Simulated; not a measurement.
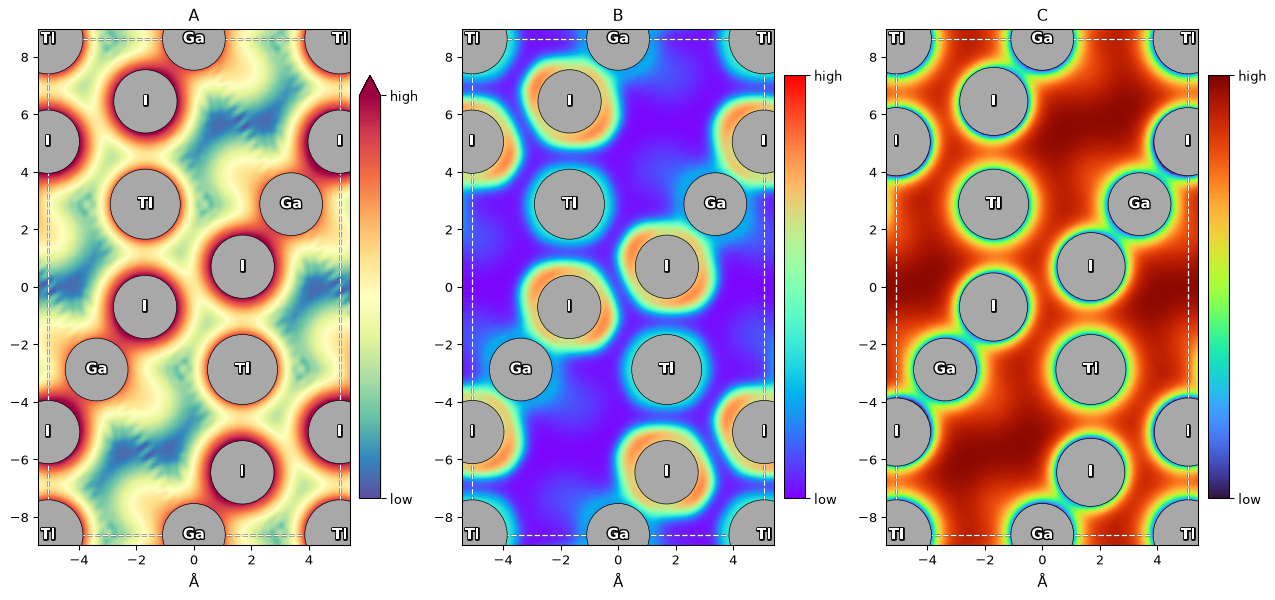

TlGaI$_{6}$: 3 fields on the (110) plane of the conventional cell, with unlabelled colour scales. Grey discs cover the atomic cores.

Space group R-3m; a cell that goes back to a database of computed crystals (as listed there, or changed since), not necessarily the ambient phase; started from the LaAlH6-166 prototype, which need not be the ambient phase.

Level of theory: DFT, PBEsol, plane waves, PAW.

> The panels show electron localisation function, electrostatic potential energy of an electron and valence pseudo-density in some order. Assign them.

Panel A: valence pseudo-density. Panel B: electron localisation function. Panel C: electrostatic potential energy of an electron (low next to the atoms, rising into the space between them). From the grid: Ga–I (2.75 Å): ρ is about 0.37 e/Å³ halfway, with its minimum of 0.33 e/Å³ about 1.2 Å from Ga; the ELF peaks at about 0.70 in the valence shell of I, 1.2 Å from its nucleus, and is about 0.65 at the midpoint. Tl–I (3.57 Å): ρ at the midpoint is about 0.1 e/Å³; the ELF peaks at about 0.75 in the valence shell of I, 1.3 Å from its nucleus, and drops to about 0.10 between the two atoms.

The PBEsol relaxation behind this (8 atoms in its input) took 2.1 min of wall time on 4 threads of Intel Xeon at 2.5 GHz (Skylake/Cascade Lake), with a peak memory of 1.1 GiB. Command: `dft run input.yaml --threads 4 --pin off --max-ram 4608MiB --backend cpu --events-out ev --progress --plain --runs-dir out`. The host was shared, and the program was a development build.
